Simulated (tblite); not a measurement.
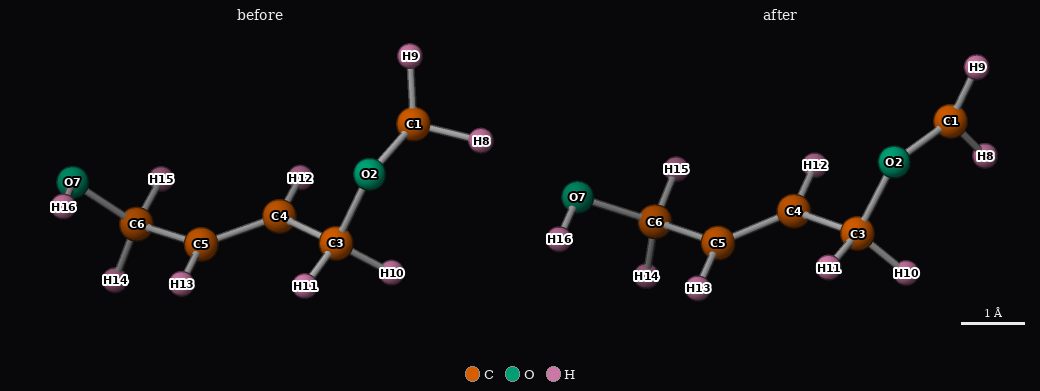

The structure of C5H9O2 (multiplicity 2) before (left) and after (right) a relaxation, at one scale.

A ball-and-stick model, seen at a tilt.

Method: tblite, GFN2-xTB geometry optimisation, gas phase. 

Q: What changed between the two?

A: After 135 geometry steps the energy has fallen by 79.6 kJ/mol. The atom that moves furthest after the best rigid fit is H8 (0.84 Å). Largest moves by element: H 0.84 Å, O 0.36 Å, C 0.28 Å. Among the contacts that change: C1–H9 1.118 → 1.071 Å, C6–H15 1.135 → 1.092 Å, C1–H8 1.116 → 1.078 Å, C3–H10 1.130 → 1.103 Å. Among the angles between lasting bonds that change: H8–C1–H9 105.3° → 121.1°, O2–C1–H8 107.7° → 119.1°, C3–C4–C5 115.9° → 124.6°. Cost: 0.7 s on 1 thread of Arm Neoverse V1, with other jobs on the host.
